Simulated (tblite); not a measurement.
## Geometry relaxation of C₇H₁₄FNSi (part 1 of 3)

C₇H₁₄FNSi, computed with GFN2-xTB geometry optimisation, gas phase (tblite 0.8.0).

It belongs to a series of runs on one base structure; here: H on C replaced by NMe2.

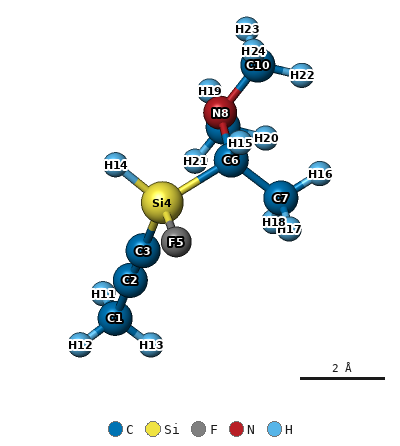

*The starting structure (ball-and-stick view, seen at an oblique angle; atoms are numbered from 1 in the order of the input).*

## The input
```
{"job": {"kind": "relax", "xc": "GFN2-xTB", "basis": "xTB"}, "charge": 0, "multiplicity": 1}
C      4.180500     1.127100     0.329800
C      2.988400     0.462500    -0.227000
C      2.036800    -0.099500    -0.666600
Si     0.520300    -0.961800    -1.387100
F      0.907200    -2.520200    -1.577200
C     -1.006700    -0.945700    -0.153900
C     -0.655900    -1.514400     1.229200
N     -1.666400     0.390300    -0.145000
C     -1.086600     1.358900     0.777000
C     -3.114200     0.255200     0.113000
H      3.990500     2.202600     0.433400
H      5.034200     0.988100    -0.321800
H      4.418700     0.731300     1.327500
H      0.146600    -0.404900    -2.705100
H     -1.679300    -1.652700    -0.638300
H     -1.543700    -1.553300     1.889700
H     -0.277300    -2.539600     1.148400
H      0.114000    -0.937300     1.744000
H     -1.555800     2.347000     0.630200
H     -1.230800     1.086100     1.832000
H     -0.025200     1.508700     0.602700
H     -3.321300    -0.141700     1.107400
H     -3.599300     1.237600     0.031600
H     -3.586400    -0.404600    -0.635100
```

The first line tells a small driver script what to run in tblite; the rest is the geometry in Å.

Hardware: 1 CPU thread, shared host.

Run as:
```bash
OMP_NUM_THREADS=1 python <driver script> task.json out
```

## Log
```
step      E/eV     max force
  0    -857.06384    2.687
  1    -856.99177    5.717
  2    -857.16148    0.558
  3    -857.18175    0.389
  4    -857.21706    0.964
  5    -857.23264    0.545
  6    -857.23873    0.120
  7    -857.24232    0.211
  8    -857.24447    0.197
  9    -857.24576    0.094
 10    -857.24698    0.104
 11    -857.24842    0.186
 12    -857.25000    0.190
 13    -857.25147    0.102
 14    -857.25283    0.085
 15    -857.25425    0.133
 16    -857.25570    0.170
 17    -857.25691    0.122
 18    -857.25785    0.073
 19    -857.25868    0.127
 20    -857.25948    0.138
 21    -857.26019    0.081
 22    -857.26076    0.077
 23    -857.26128    0.077
 24    -857.26184    0.111
 25    -857.26243    0.093
 26    -857.26301    0.079
 27    -857.26356    0.082
 28    -857.26406    0.079
 29    -857.26445    0.068
 30    -857.26472    0.036
 31    -857.26497    0.046
 32    -857.26530    0.073
 33    -857.26575    0.096
 34    -857.26622    0.077
 35    -857.26658    0.035
 36    -857.26682    0.044
 37    -857.26704    0.059
 38    -857.26730    0.052
 39    -857.26756    0.038
 40    -857.26782    0.033
 41    -857.26810    0.049
 42    -857.26843    0.058
 43    -857.26880    0.050
 44    -857.26914    0.042
 45    -857.26944    0.039
 46    -857.26973    0.047
 47    -857.27003    0.043
 48    -857.27029    0.035
 49    -857.27051    0.038
 50    -857.27076    0.039
 51    -857.27106    0.043
 52    -857.27138    0.046
 53    -857.27162    0.033
 54    -857.27179    0.028
 55    -857.27194    0.031
 56    -857.27212    0.038
 57    -857.27232    0.030
 58    -857.27249    0.028
 59    -857.27265    0.031
 60    -857.27279    0.028
 61    -857.27295    0.032
 62    -857.27315    0.033
 63    -857.27342    0.044
 64    -857.27373    0.044
 65    -857.27405    0.043
 66    -857.27433    0.044
 67    -857.27461    0.039
 68    -857.27493    0.042
 69    -857.27524    0.042
 70    -857.27547    0.037
 71    -857.27564    0.031
 72    -857.27584    0.041
 73    -857.27609    0.050
 74    -857.27635    0.040
 75    -857.27655    0.023
 76    -857.27667    0.023
 77    -857.27676    0.026
 78    -857.27687    0.030
 79    -857.27700    0.026
 80    -857.27721    0.024
 81    -857.27729    0.025
 82    -857.27744    0.020
 83    -857.27756    0.024
 84    -857.27767    0.021
 85    -857.27777    0.026
 86    -857.27789    0.027
 87    -857.27804    0.030
 88    -857.27822    0.036
 89    -857.27844    0.031
 90    -857.27864    0.032
 91    -857.27881    0.028
 92    -857.27895    0.024
 93    -857.27905    0.022
 94    -857.27913    0.017
 95    -857.27920    0.018
 96    -857.27928    0.020
 97    -857.27936    0.026
 98    -857.27945    0.020
 99    -857.27952    0.014
100    -857.27959    0.019
101    -857.27964    0.019
102    -857.27968    0.011
103    -857.27970    0.011
104    -857.27973    0.015
105    -857.27977    0.030
106    -857.27983    0.016
107    -857.27989    0.042
108    -857.27994    0.022
109    -857.27999    0.025
110    -857.28003    0.017
111    -857.28007    0.017
112    -857.28013    0.017
113    -857.28018    0.021
114    -857.28024    0.020
115    -857.28029    0.017
116    -857.28035    0.019
117    -857.28043    0.036
118    -857.28053    0.041
119    -857.28063    0.031
120    -857.28070    0.016
121    -857.28078    0.026
122    -857.28087    0.039
123    -857.28095    0.034
124    -857.28100    0.017
125    -857.28103    0.010
126    -857.28105    0.019
127    -857.28107    0.027
128    -857.28111    0.025
129    -857.28115    0.015
130    -857.28118    0.015
131    -857.28122    0.024
132    -857.28127    0.032
133    -857.28132    0.025
134    -857.28135    0.012
135    -857.28137    0.012
136    -857.28139    0.016
137    -857.28142    0.022
138    -857.28148    0.022
139    -857.28154    0.017
140    -857.28160    0.018
141    -857.28166    0.017
142    -857.28171    0.017
143    -857.28177    0.017
144    -857.28184    0.018
145    -857.28191    0.020
146    -857.28199    0.028
147    -857.28207    0.029
148    -857.28215    0.026
149    -857.28222    0.025
150    -857.28226    0.017
151    -857.28230    0.017
152    -857.28234    0.013
153    -857.28238    0.015
154    -857.28241    0.012
155    -857.28243    0.013
156    -857.28245    0.010
157    -857.28246    0.009
```

## Trajectory as extended XYZ (Å, eV, eV/Å), 20 of the 158 frames kept, from step=0 to step=157
```
24
Properties=species:S:1:pos:R:3:forces:R:3 step=0 energy=-857.06384
C     4.1805    1.1271    0.3298   -0.7660  -0.0660   0.1310
C     2.9884    0.4625   -0.2270    2.1930   1.1490   1.0440
C     2.0368   -0.0995   -0.6666   -2.1100  -1.2610  -1.0160
Si    0.5203   -0.9618   -1.3871    0.0720   1.0770   0.6250
F     0.9072   -2.5202   -1.5772    0.0130  -0.0340  -0.0590
C    -1.0067   -0.9457   -0.1539    0.8750   0.5400  -0.1820
C    -0.6559   -1.5144    1.2292   -0.2600  -0.2260   0.4220
N    -1.6664    0.3903   -0.1450   -0.4880  -0.5740   0.1470
C    -1.0866    1.3589    0.7770   -0.2320   0.1800  -0.0600
C    -3.1142    0.2552    0.1130    0.3000   0.1870  -0.4610
H     3.9905    2.2026    0.4334   -0.0230  -0.2170  -0.0700
H     5.0342    0.9881   -0.3218    0.0710  -0.0990  -0.1320
H     4.4187    0.7313    1.3275   -0.1380  -0.0020  -0.3300
H     0.1466   -0.4049   -2.7051    0.1680  -0.2710   0.3650
H    -1.6793   -1.6527   -0.6383   -0.4160   0.0760   0.0760
H    -1.5437   -1.5533    1.8897    0.3330   0.0550  -0.3370
H    -0.2773   -2.5396    1.1484   -0.1250   0.2260  -0.1670
H     0.1140   -0.9373    1.7440   -0.0860   0.0680  -0.1770
H    -1.5558    2.3470    0.6302   -0.0410  -0.4400  -0.0960
H    -1.2308    1.0861    1.8320   -0.0010  -0.0110   0.0040
H    -0.0252    1.5087    0.6027    0.1130  -0.3160  -0.1830
H    -3.3213   -0.1417    1.1074   -0.0740  -0.0850   0.1930
H    -3.5993    1.2376    0.0316    0.2500  -0.1890   0.0070
H    -3.5864   -0.4046   -0.6351    0.3720   0.2320   0.2560
24
Properties=species:S:1:pos:R:3:forces:R:3 step=8 energy=-857.24447
C     4.1625    1.1250    0.3277    0.0130  -0.0210  -0.0110
C     3.0003    0.4605   -0.2120   -0.1720  -0.0690  -0.0680
C     2.0298   -0.0980   -0.6634    0.0940   0.1170   0.1220
Si    0.5144   -0.8992   -1.3341    0.0010   0.0450  -0.0190
F     0.8939   -2.4603   -1.5711    0.0140  -0.0460   0.0360
C    -0.9863   -0.9252   -0.1450   -0.0090  -0.0240  -0.0350
C    -0.6528   -1.5116    1.2329    0.0070   0.0090   0.0110
N    -1.6722    0.3694   -0.1259   -0.0360  -0.0330   0.0420
C    -1.0892    1.3436    0.7711    0.0030  -0.0300  -0.0270
C    -3.0950    0.2493    0.1185   -0.0310  -0.0130   0.0150
H     3.9701    2.1934    0.4223   -0.0010   0.0020   0.0000
H     5.0174    0.9744   -0.3309    0.0000   0.0030  -0.0030
H     4.3968    0.7168    1.3098    0.0180   0.0040   0.0290
H     0.1676   -0.4305   -2.6640   -0.0160   0.0770  -0.0400
H    -1.6977   -1.6140   -0.6175   -0.0180  -0.0330  -0.0080
H    -1.5401   -1.5428    1.8637   -0.0030  -0.0050   0.0380
H    -0.2855   -2.5291    1.1162    0.0100   0.0340  -0.0140
H     0.1144   -0.9237    1.7333   -0.0040  -0.0340   0.0040
H    -1.5766    2.3034    0.5970    0.0490   0.0280  -0.0360
H    -1.2288    1.0861    1.8317    0.0400   0.0200   0.0100
H    -0.0257    1.4460    0.5654    0.0210  -0.0370  -0.0270
H    -3.3351   -0.1462    1.1190   -0.0100   0.0100  -0.0340
H    -3.5525    1.2344    0.0268    0.0070   0.0100   0.0000
H    -3.5416   -0.4019   -0.6324    0.0210  -0.0150   0.0150
24
Properties=species:S:1:pos:R:3:forces:R:3 step=17 energy=-857.25691
C     4.1571    1.1211    0.3297    0.0200   0.0010   0.0110
C     2.9828    0.4658   -0.1969   -0.0730   0.0080  -0.0090
C     1.9865   -0.0637   -0.6243    0.1110   0.0470   0.0200
Si    0.4968   -0.8784   -1.3347    0.0350   0.0190   0.0330
F     0.8993   -2.4380   -1.5432    0.0200  -0.0230  -0.0500
C    -0.9981   -0.9366   -0.1456   -0.0210  -0.0170   0.0020
C    -0.6506   -1.5189    1.2309    0.0070  -0.0020   0.0180
N    -1.6824    0.3556   -0.1193   -0.0420  -0.0330   0.0570
C    -1.0692    1.3323    0.7527    0.0020   0.0000  -0.0290
C    -3.1041    0.2445    0.1247   -0.0450   0.0050   0.0060
H     3.9738    2.1911    0.4236   -0.0090   0.0140  -0.0010
H     5.0074    0.9661   -0.3338   -0.0230  -0.0160  -0.0330
H     4.4038    0.7179    1.3107   -0.0110  -0.0190   0.0350
H     0.1697   -0.3774   -2.6606   -0.0090  -0.0040   0.0120
H    -1.7063   -1.6324   -0.6131   -0.0270  -0.0050  -0.0010
H    -1.5292   -1.5506    1.8738   -0.0230  -0.0290   0.0020
H    -0.2783   -2.5330    1.1072    0.0020   0.0050   0.0150
H     0.1171   -0.9297    1.7281    0.0240  -0.0120  -0.0210
H    -1.5261    2.3025    0.5586    0.0100   0.0410  -0.0330
H    -1.1957    1.1109    1.8234   -0.0070  -0.0240  -0.0170
H    -0.0064    1.3951    0.5300    0.0330   0.0000  -0.0110
H    -3.3631   -0.1449    1.1232    0.0540   0.0220  -0.0240
H    -3.5534    1.2318    0.0206   -0.0160   0.0180   0.0050
H    -3.5433   -0.4114   -0.6267   -0.0140   0.0020   0.0130
24
Properties=species:S:1:pos:R:3:forces:R:3 step=25 energy=-857.26243
C     4.1559    1.1256    0.3399   -0.0040   0.0040  -0.0090
C     2.9690    0.4874   -0.1755   -0.0740  -0.0490  -0.0270
C     1.9802   -0.0470   -0.6128    0.0440   0.0140   0.0340
Si    0.4949   -0.8711   -1.3224   -0.0160   0.0020  -0.0010
F     0.9152   -2.4212   -1.5625    0.0190  -0.0260  -0.0230
C    -1.0096   -0.9495   -0.1430   -0.0110   0.0050   0.0030
C    -0.6527   -1.5299    1.2329    0.0170  -0.0040   0.0090
N    -1.6913    0.3453   -0.1215   -0.0240  -0.0160   0.0360
C    -1.0580    1.3272    0.7297    0.0160   0.0030  -0.0200
C    -3.1132    0.2481    0.1315   -0.0140  -0.0140   0.0130
H     3.9864    2.1975    0.4321    0.0180   0.0280   0.0180
H     4.9880    0.9538   -0.3423    0.0160   0.0060   0.0170
H     4.4059    0.7169    1.3183    0.0100   0.0030   0.0060
H     0.1661   -0.3546   -2.6403   -0.0220   0.0120  -0.0230
H    -1.7207   -1.6441   -0.6082    0.0140  -0.0030  -0.0100
H    -1.5252   -1.5695    1.8842   -0.0040   0.0070  -0.0040
H    -0.2727   -2.5413    1.1110   -0.0190  -0.0150  -0.0220
H     0.1221   -0.9398    1.7176   -0.0160   0.0180   0.0210
H    -1.4873    2.3068    0.5188   -0.0400   0.0090  -0.0170
H    -1.1814    1.1237    1.8039   -0.0290   0.0000  -0.0060
H     0.0047    1.3645    0.5029    0.0520  -0.0050  -0.0130
H    -3.3646   -0.1340    1.1342    0.0330   0.0250  -0.0120
H    -3.5626    1.2361    0.0226    0.0400  -0.0060   0.0130
H    -3.5609   -0.4115   -0.6120   -0.0070   0.0010   0.0170
24
Properties=species:S:1:pos:R:3:forces:R:3 step=33 energy=-857.26575
C     4.1513    1.1310    0.3481    0.0090  -0.0070  -0.0020
C     2.9583    0.4977   -0.1622   -0.0710  -0.0500  -0.0420
C     1.9737   -0.0473   -0.5977    0.0630   0.0400   0.0200
Si    0.4936   -0.8706   -1.3239   -0.0140   0.0170   0.0210
F     0.9321   -2.4108   -1.5941    0.0030  -0.0180  -0.0090
C    -1.0105   -0.9620   -0.1422   -0.0240   0.0260  -0.0210
C    -0.6553   -1.5387    1.2350    0.0010  -0.0040  -0.0070
N    -1.6917    0.3317   -0.1249   -0.0300   0.0220  -0.0220
C    -1.0498    1.3251    0.7057   -0.0060  -0.0090  -0.0060
C    -3.1112    0.2493    0.1452   -0.0030  -0.0150   0.0130
H     3.9999    2.2052    0.4451   -0.0310   0.0150  -0.0010
H     4.9798    0.9521   -0.3365    0.0130  -0.0010  -0.0060
H     4.4059    0.7195    1.3236   -0.0030  -0.0110   0.0290
H     0.1480   -0.3377   -2.6322    0.0000   0.0090  -0.0030
H    -1.7218   -1.6558   -0.6082    0.0150  -0.0130  -0.0060
H    -1.5282   -1.5799    1.8855   -0.0150   0.0070  -0.0090
H    -0.2790   -2.5504    1.1065    0.0220  -0.0090   0.0270
H     0.1152   -0.9438    1.7218   -0.0070  -0.0240   0.0010
H    -1.4767    2.3021    0.4766    0.0000   0.0110  -0.0230
H    -1.1831    1.1410    1.7816    0.0030   0.0050   0.0320
H     0.0143    1.3482    0.4824    0.0180   0.0180  -0.0050
H    -3.3510   -0.1179    1.1566    0.0170   0.0230  -0.0250
H    -3.5469    1.2437    0.0321    0.0200  -0.0350   0.0140
H    -3.5786   -0.4121   -0.5851    0.0170   0.0050   0.0310
24
Properties=species:S:1:pos:R:3:forces:R:3 step=41 energy=-857.26810
C     4.1451    1.1300    0.3566    0.0100  -0.0030   0.0060
C     2.9568    0.4924   -0.1587   -0.0360  -0.0150  -0.0140
C     1.9685   -0.0445   -0.5942    0.0480   0.0100   0.0020
Si    0.4919   -0.8662   -1.3260    0.0050   0.0020  -0.0080
F     0.9392   -2.3991   -1.6206    0.0000  -0.0270  -0.0040
C    -1.0093   -0.9707   -0.1464   -0.0010   0.0120   0.0020
C    -0.6619   -1.5481    1.2324    0.0090   0.0020   0.0190
N    -1.6893    0.3239   -0.1303   -0.0170   0.0040  -0.0170
C    -1.0425    1.3284    0.6842   -0.0050  -0.0150  -0.0150
C    -3.1040    0.2476    0.1623   -0.0020  -0.0070   0.0220
H     3.9843    2.2032    0.4531   -0.0110   0.0090  -0.0020
H     4.9778    0.9552   -0.3240    0.0080   0.0070  -0.0050
H     4.3978    0.7201    1.3335   -0.0060  -0.0100   0.0240
H     0.1369   -0.3174   -2.6243    0.0020   0.0150  -0.0220
H    -1.7146   -1.6680   -0.6176   -0.0070   0.0250   0.0080
H    -1.5421   -1.5852    1.8727   -0.0100  -0.0170   0.0110
H    -0.2783   -2.5589    1.1172   -0.0210  -0.0130  -0.0200
H     0.1040   -0.9551    1.7273    0.0000   0.0330   0.0010
H    -1.4664    2.3019    0.4325    0.0080   0.0020   0.0060
H    -1.1811    1.1639    1.7634    0.0120   0.0120   0.0040
H     0.0227    1.3475    0.4649    0.0050  -0.0020  -0.0060
H    -3.3255   -0.0995    1.1838   -0.0010  -0.0080  -0.0030
H    -3.5356    1.2426    0.0456   -0.0100  -0.0270  -0.0170
H    -3.5863   -0.4240   -0.5484    0.0180   0.0110   0.0260
24
Properties=species:S:1:pos:R:3:forces:R:3 step=50 energy=-857.27076
C     4.1357    1.1280    0.3728    0.0020   0.0040  -0.0030
C     2.9596    0.4805   -0.1576   -0.0330  -0.0120  -0.0170
C     1.9784   -0.0552   -0.6096    0.0260   0.0000   0.0260
Si    0.4924   -0.8642   -1.3369   -0.0090   0.0050   0.0140
F     0.9347   -2.3945   -1.6515   -0.0180  -0.0160  -0.0050
C    -1.0071   -0.9706   -0.1511   -0.0160  -0.0020   0.0040
C    -0.6725   -1.5520    1.2293    0.0200  -0.0060   0.0160
N    -1.6883    0.3222   -0.1338   -0.0270  -0.0090  -0.0120
C    -1.0286    1.3378    0.6565   -0.0120  -0.0210  -0.0200
C    -3.0957    0.2388    0.1910   -0.0130   0.0050   0.0080
H     3.9568    2.1986    0.4661    0.0060   0.0160   0.0160
H     4.9785    0.9672   -0.2987    0.0080  -0.0040   0.0040
H     4.3801    0.7200    1.3529   -0.0020  -0.0010   0.0070
H     0.1352   -0.2876   -2.6238   -0.0030  -0.0110  -0.0080
H    -1.7151   -1.6637   -0.6238    0.0010   0.0000  -0.0190
H    -1.5576   -1.6008    1.8629   -0.0190   0.0180  -0.0160
H    -0.2877   -2.5620    1.1145    0.0300  -0.0100  -0.0220
H     0.0825   -0.9542    1.7343    0.0240   0.0110   0.0050
H    -1.4455    2.3091    0.3852    0.0060   0.0060   0.0150
H    -1.1631    1.1972    1.7397    0.0120   0.0080   0.0000
H     0.0356    1.3419    0.4316    0.0000   0.0070  -0.0040
H    -3.2926   -0.0842    1.2259    0.0050   0.0120  -0.0160
H    -3.5421    1.2242    0.0535   -0.0080  -0.0050   0.0060
H    -3.5854   -0.4570   -0.4905    0.0200   0.0050   0.0180
24
Properties=species:S:1:pos:R:3:forces:R:3 step=58 energy=-857.27249
C     4.1273    1.1298    0.3880   -0.0100  -0.0040   0.0020
C     2.9589    0.4778   -0.1559   -0.0170  -0.0200   0.0030
C     1.9856   -0.0745   -0.6055    0.0060   0.0120   0.0000
Si    0.4919   -0.8638   -1.3420    0.0070   0.0070  -0.0030
F     0.9102   -2.3966   -1.6771   -0.0030  -0.0070   0.0080
C    -1.0082   -0.9690   -0.1578    0.0090  -0.0070  -0.0040
C    -0.6730   -1.5532    1.2214    0.0060  -0.0030   0.0080
N    -1.6935    0.3209   -0.1370    0.0010   0.0000  -0.0220
C    -1.0185    1.3436    0.6298   -0.0040   0.0020   0.0020
C    -3.0931    0.2345    0.2169   -0.0090   0.0010  -0.0040
H     3.9430    2.1994    0.4864    0.0010   0.0020   0.0000
H     4.9798    0.9759   -0.2734   -0.0100  -0.0020   0.0060
H     4.3615    0.7188    1.3697    0.0030  -0.0040   0.0010
H     0.1329   -0.2764   -2.6236    0.0100   0.0010  -0.0060
H    -1.7129   -1.6634   -0.6344   -0.0010   0.0040  -0.0020
H    -1.5646   -1.6084    1.8447    0.0000  -0.0120   0.0140
H    -0.2778   -2.5590    1.1027    0.0080  -0.0040  -0.0070
H     0.0740   -0.9526    1.7360    0.0100   0.0160  -0.0160
H    -1.4298    2.3154    0.3533   -0.0160   0.0090  -0.0100
H    -1.1404    1.2212    1.7161    0.0100  -0.0130   0.0230
H     0.0430    1.3372    0.3934    0.0010   0.0120  -0.0070
H    -3.2677   -0.0626    1.2625    0.0010   0.0050   0.0120
H    -3.5558    1.2092    0.0613    0.0100   0.0200   0.0030
H    -3.5846   -0.4845   -0.4366   -0.0140  -0.0160   0.0000
24
Properties=species:S:1:pos:R:3:forces:R:3 step=66 energy=-857.27433
C     4.1128    1.1259    0.4100   -0.0010  -0.0120   0.0000
C     2.9524    0.4666   -0.1424   -0.0140   0.0040  -0.0070
C     1.9859   -0.0862   -0.6058    0.0030  -0.0090  -0.0010
Si    0.4914   -0.8659   -1.3515    0.0010   0.0090  -0.0060
F     0.8774   -2.4072   -1.6866    0.0260   0.0120   0.0060
C    -1.0093   -0.9668   -0.1680    0.0030  -0.0190  -0.0150
C    -0.6643   -1.5527    1.2088    0.0080   0.0020  -0.0070
N    -1.7000    0.3187   -0.1430    0.0120   0.0040  -0.0150
C    -1.0153    1.3496    0.6036    0.0130   0.0100  -0.0010
C    -3.0915    0.2333    0.2420    0.0030   0.0110   0.0110
H     3.9236    2.1951    0.5075   -0.0110  -0.0130   0.0060
H     4.9702    0.9780   -0.2459    0.0010  -0.0070  -0.0060
H     4.3443    0.7139    1.3917   -0.0010   0.0040   0.0110
H     0.1488   -0.2693   -2.6334    0.0050  -0.0040  -0.0030
H    -1.7106   -1.6598   -0.6502   -0.0250  -0.0280   0.0220
H    -1.5510   -1.6280    1.8377    0.0070   0.0120  -0.0080
H    -0.2512   -2.5512    1.0864    0.0090   0.0060  -0.0130
H     0.0752   -0.9372    1.7169    0.0010  -0.0070   0.0140
H    -1.4386    2.3170    0.3298   -0.0260   0.0100   0.0130
H    -1.1087    1.2297    1.6936   -0.0080   0.0050   0.0070
H     0.0404    1.3512    0.3436    0.0160   0.0030  -0.0160
H    -3.2404   -0.0279    1.3005   -0.0020  -0.0120   0.0270
H    -3.5578    1.2031    0.0679   -0.0230   0.0080  -0.0150
H    -3.5952   -0.5103   -0.3742    0.0040   0.0120  -0.0050
```

Run time: the GFN2-xTB geometry optimisation behind this (24 atoms in its input) took 2.8 s of wall time on one thread of Arm Neoverse N1, with a peak memory of 0.18 GiB. The machine was shared with other jobs.
